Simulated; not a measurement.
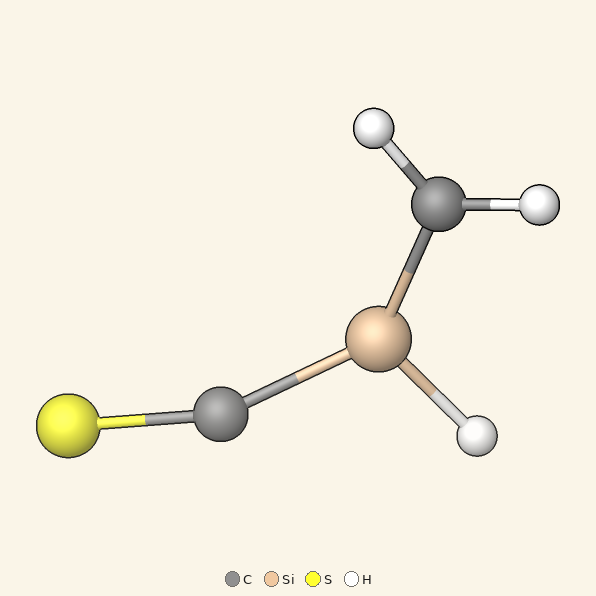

The species has charge −1 and is a spin singlet. The computed structure is the end point of a PBE0-D4/def2-TZVPD optimisation. No frequency run is at hand to confirm it as a minimum. Properties computed with RKS B3LYP-D4/def2-TZVPPD.

Q: Estimate the dispersion correction.

A: −30.9 kJ/mol.

Cost: the B3LYP-D4/def2-TZVPPD run behind this (7 atoms in its input) took 10 s of wall time on 2 threads of Arm Neoverse V1. The host was shared with other jobs. The program was a development build.
